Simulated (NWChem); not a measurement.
BSiH₄OF, SMILES FBO[SiH3], geometry in Å:

```xyz
8

F     -0.1683     2.3465    -0.0002
B      0.4410     1.1632     0.0000
O     -0.3168     0.0535     0.0001
Si     0.0002    -1.5883    -0.0001
H      1.6329     1.1354     0.0002
H     -0.6029    -2.1733    -1.2176
H      1.4645    -1.8259     0.0068
H     -0.6149    -2.1755     1.2103
```

Unscaled harmonic wavenumbers and double-harmonic intensities, B3LYP/6-311G(d,p) (dispersion D3(BJ)) in NWChem, at a geometry relaxed at this level, isolated molecule. Modes within 2 cm⁻¹ of each other count as one line, with their intensities summed. Lorentzian lines of 12 cm⁻¹ full width. Close modes add up in the curve.

Q: Predict the infrared spectrum.

A: The most intense lines lie at 1421.7 cm⁻¹ (733.7 km/mol), 989.9 cm⁻¹ (423.4 km/mol) and 2264.0 cm⁻¹ (223.5 km/mol). It has no imaginary mode, so it is a minimum.

```csv
cm⁻¹,km/mol
81.9,1.6
120.8,0.0
150.2,0.2
434.9,18.2
721.1,34.4
734.4,53.5
829.1,82.7
938.5,23.3
962.0,123.7
965.7,80.3
989.9,423.4
1107.5,9.0
1204.8,79.9
1421.7,733.7
2240.6,90.8
2264.0 (×2),223.5
2628.5,129.8
```

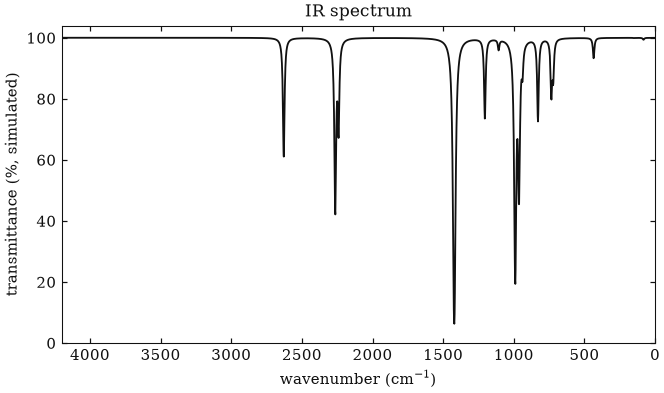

Known limits of this run: one conformer of a flexible molecule.

Cost: the NWChem run behind this (8 atoms in its input) took 2.9 min of wall time on one thread of AMD EPYC 9B45 (Zen 5). Command: `nwchem run.nw > run.out`. The host was shared with other jobs.
